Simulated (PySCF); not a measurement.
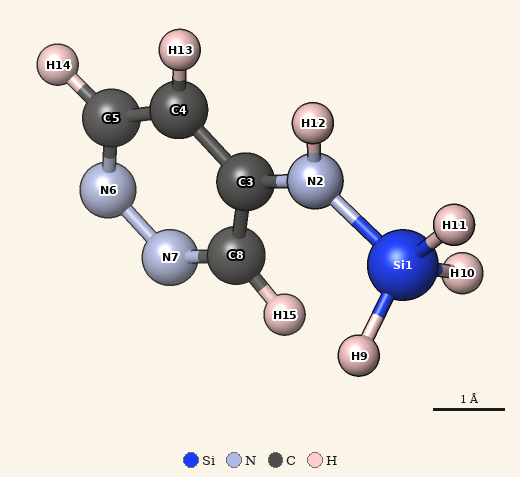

Figure 1. The input geometry (ball-and-stick view, seen at a tilt; atoms are numbered from 1 in the order of the input).

# Run report: C₄H₇N₃Si, spin–spin coupling calculation

C₄H₇N₃Si, SMILES [SiH3]Nc1ccnnc1, computed with revPBE/pcseg-1 indirect spin-spin coupling, non-relativistic, gas phase (PySCF 2.14.0).

The geometry comes from this level: GFN2-xTB. It belongs to a series of runs on one base structure; here: revPBE/pcseg-1; guess atom. Figures and captions count atoms from 1; the log counts them from 0 in places.

## The input
```
{"job": {"kind": "j", "xc": "revPBE", "basis": "pcseg-1", "scf": {"guess": "atom"}}, "charge": 0, "multiplicity": 1}
Si    -2.557159    -0.054230     0.072354
N     -0.966875    -0.753865    -0.047428
C      0.236048    -0.161119     0.194009
C      1.446021    -0.844000     0.071178
C      2.608873    -0.137828     0.339247
N      2.620385     1.133047     0.699758
N      1.495338     1.777396     0.817638
C      0.348823     1.186931     0.584244
H     -2.787920     0.389697     1.446646
H     -2.669959     1.060898    -0.868071
H     -3.416251    -1.175657    -0.296797
H     -0.880604    -1.721377    -0.324355
H      1.471187    -1.885125    -0.220908
H      3.579724    -0.607520     0.262969
H     -0.532045     1.800740     0.708017
```

The first line tells a small driver script what to run in PySCF; the rest is the geometry in Å.

Machine: 1 CPU thread, shared host.

Command:
```bash
OMP_NUM_THREADS=1 python <driver script> task.json out
```

## Log
```
final grid: 127344 points
cycle   1  E = -609.6913480616  dE =  2.404e+00  |g| = 1.280e+00  |ddm| = 4.897e+00
cycle   2  E = -607.4546676285  dE =  2.237e+00  |g| = 2.592e+00  |ddm| = 1.161e+01
cycle   3  E = -609.6266909434  dE = -2.172e+00  |g| = 1.279e+00  |ddm| = 1.148e+01
cycle   4  E = -610.1071454502  dE = -4.805e-01  |g| = 2.722e-01  |ddm| = 1.564e+00
cycle   5  E = -610.1198119273  dE = -1.267e-02  |g| = 2.205e-01  |ddm| = 6.187e-01
cycle   6  E = -610.1298828396  dE = -1.007e-02  |g| = 1.150e-01  |ddm| = 3.669e-01
cycle   7  E = -610.1334409362  dE = -3.558e-03  |g| = 3.078e-02  |ddm| = 1.653e-01
cycle   8  E = -610.1336398842  dE = -1.989e-04  |g| = 1.346e-02  |ddm| = 4.467e-02
cycle   9  E = -610.1336790546  dE = -3.917e-05  |g| = 2.980e-03  |ddm| = 1.835e-02
cycle  10  E = -610.1336811002  dE = -2.046e-06  |g| = 1.301e-03  |ddm| = 4.571e-03
cycle  11  E = -610.1336815118  dE = -4.117e-07  |g| = 1.581e-04  |ddm| = 1.443e-03
cycle  12  E = -610.1336815177  dE = -5.808e-09  |g| = 6.255e-05  |ddm| = 2.518e-04
cycle  13  E = -610.1336815182  dE = -5.731e-10  |g| = 3.613e-05  |ddm| = 8.845e-05
cycle  14  E = -610.1336815185  dE = -3.023e-10  |g| = 1.638e-05  |ddm| = 6.811e-05
converged SCF energy = -610.1336815185

Indirect spin-spin couplings (Hz)
  i      j    bonds     total        FC       PSO       DSO        SD
  0 Si   1 N    1     19.754    20.912    -1.653     0.043     0.450
  0 Si   2 C    2     -1.275    -1.432     0.176     0.016    -0.035
  0 Si   3 C    3     -3.169    -2.757    -0.290     0.048    -0.169
  0 Si   4 C    4     -0.654    -0.665    -0.034     0.041     0.004
  0 Si   7 C    3     -3.336    -3.214    -0.047    -0.026    -0.049
  0 Si   8 H    1   -213.247  -213.337     1.082    -0.228    -0.765
  0 Si   9 H    1   -213.189  -213.278     1.079    -0.228    -0.762
  0 Si  10 H    1   -201.028  -201.213     1.107    -0.216    -0.706
  0 Si  11 H    2     -1.566    -2.701     0.821     0.327    -0.014
  0 Si  12 H    4      0.173     0.191    -0.100     0.175    -0.092
  0 Si  13 H    5     -0.370    -0.452    -0.090     0.187    -0.016
  0 Si  14 H    4     -0.265    -0.282     0.176    -0.235     0.075
  1 N    2 C    1    -19.863   -22.267     2.511    -0.132     0.025
  1 N    3 C    2     -0.417    -0.456     0.326    -0.004    -0.284
  1 N    4 C    3      0.141     0.263    -0.164     0.025     0.017
  1 N    5 N    4      1.103     0.834     0.017    -0.012     0.263
  1 N    6 N    3     -0.563    -0.709     0.153    -0.012     0.005
  1 N    7 C    2     -1.750    -1.800     0.243    -0.012    -0.182
  1 N    8 H    2     -1.886    -1.949    -0.012     0.075     0.000
  1 N    9 H    2     -1.933    -1.995    -0.013     0.075    -0.000
  1 N   10 H    2     -2.603    -2.670     0.022     0.029     0.015
  1 N   11 H    1    -78.470   -75.270    -2.461    -0.474    -0.265
  1 N   12 H    3     -2.182    -2.346     0.140    -0.034     0.059
  1 N   13 H    4     -0.462    -0.446    -0.151     0.123     0.012
  1 N   14 H    3     -0.445    -0.473     0.045    -0.046     0.029
  2 C    3 C    1     71.843    77.507    -5.980     0.316         -
  2 C    4 C    2     -0.487    -0.791     0.268     0.037         -
  2 C    5 N    3     -7.279    -5.825    -0.532    -0.002    -0.921
  2 C    6 N    2      0.571     1.223    -0.622    -0.001    -0.029
  2 C    7 C    1     67.346    72.527    -5.524     0.344         -
  2 C    8 H    3     -0.166    -0.046    -0.101    -0.019         -
  2 C    9 H    3     -0.192    -0.069    -0.101    -0.023         -
  2 C   10 H    3      4.420     4.720     0.069    -0.368         -
  2 C   11 H    2     -1.528    -0.483    -0.803    -0.243         -
  2 C   12 H    2     -1.657    -0.543    -0.948    -0.166         -
  2 C   13 H    3      4.952     5.132     0.246    -0.426         -
  2 C   14 H    2      5.126     5.935    -0.714    -0.096         -
  3 C    4 C    1     67.241    73.700    -6.727     0.267         -
  3 C    5 N    2      0.747     0.786    -0.264     0.013     0.213
  3 C    6 N    3     -7.271    -5.684    -0.600     0.006    -0.993
  3 C    7 C    2     -0.267    -0.959     0.665     0.027         -
  3 C    9 H    4      0.162     0.245     0.110    -0.193         -
  3 C   11 H    3      3.144     3.508    -0.581     0.216         -
  3 C   12 H    1    154.105   153.096    -0.016     1.025         -
  3 C   13 H    2      6.352     7.427    -0.766    -0.309         -
  3 C   14 H    3      2.586     2.657     0.409    -0.480         -
  4 C    5 N    1      3.649    -1.771     5.833    -0.101    -0.313
  4 C    6 N    2      3.865     3.957    -0.219     0.024     0.104
  4 C    7 C    3     15.727    14.899     0.817     0.011         -
  4 C   11 H    4      0.502     0.519     0.205    -0.222         -
  4 C   12 H    2      0.064     1.389    -1.057    -0.268         -
  4 C   13 H    1    174.274   173.861    -0.607     1.020         -
  4 C   14 H    4     -1.498    -1.464     0.437    -0.471         -
  5 N    6 N    1    -21.989   -16.934    -4.778     0.043    -0.321
  5 N    7 C    2      3.836     2.969     0.623     0.023     0.220
  5 N   12 H    3     -0.166    -0.242    -0.130     0.213    -0.007
  5 N   13 H    2    -10.062   -11.373     1.197     0.107     0.007
  5 N   14 H    3     -2.819    -3.311     0.229     0.247     0.016
  6 N    7 C    1      2.742    -3.328     6.474    -0.108    -0.295
  6 N   11 H    4      0.475     0.501    -0.187     0.167    -0.005
  6 N   12 H    4     -0.928    -0.773    -0.350     0.196    -0.002
  6 N   13 H    3     -3.293    -3.611     0.049     0.260     0.009
  6 N   14 H    2     -8.995   -10.513     1.425     0.084     0.009
  7 C    8 H    4      0.935     0.880    -0.142     0.197         -
  7 C    9 H    4      0.921     0.868    -0.143     0.195         -
  7 C   10 H    4      0.950     1.195     0.053    -0.297         -
  7 C   11 H    3      5.319     5.643     0.201    -0.525         -
  7 C   12 H    3      1.671     1.695     0.442    -0.466         -
  7 C   13 H    4     -1.767    -1.639     0.349    -0.477         -
  7 C   14 H    1    174.064   173.258    -0.406     1.212         -
  8 H    9 H    2      7.687     9.346     0.483    -2.143         -
  8 H   10 H    2     -0.210     1.570     0.508    -2.288         -
  8 H   11 H    3      0.690     1.877     1.043    -2.231         -
  8 H   12 H    5     -0.479    -0.092     0.486    -0.872         -
  8 H   13 H    6     -0.347    -0.035     0.495    -0.808         -
  8 H   14 H    5      0.591    -0.168    -0.909     1.669         -
  9 H   10 H    2     -0.141     1.636     0.508    -2.285         -
  9 H   11 H    3      0.696     1.883     1.041    -2.227         -
  9 H   12 H    5     -0.487    -0.094     0.490    -0.883         -
  9 H   13 H    6     -0.347    -0.031     0.497    -0.812         -
  9 H   14 H    5      0.594    -0.171    -0.917     1.683         -
 10 H   11 H    3      2.965     2.640    -0.227     0.552         -
 10 H   13 H    6     -0.371    -0.026     0.443    -0.788         -
 10 H   14 H    5     -1.193    -0.077     0.278    -1.394         -
 11 H   12 H    4      1.151     0.324    -1.353     2.180         -
 11 H   14 H    4     -1.186    -0.457     1.451    -2.181         -
 12 H   13 H    3      3.793     3.968     0.223    -0.398         -
 12 H   14 H    4      1.707     2.367     1.308    -1.967         -
```

## Key numbers

| quantity | value |
| --- | --- |
| outcome | converged |
| total energy | −610.133682 hartree |
| HOMO | −4.74 eV |
| LUMO | −1.84 eV |
| dipole moment | 5.68 D |
| wall time | 32 s |
| peak memory | 0.51 GiB |

## Notes

Settings chosen away from the usual ones: revPBE/pcseg-1; guess atom.

Hardware used: one thread of AMD EPYC 7B13. The machine was shared with other jobs.
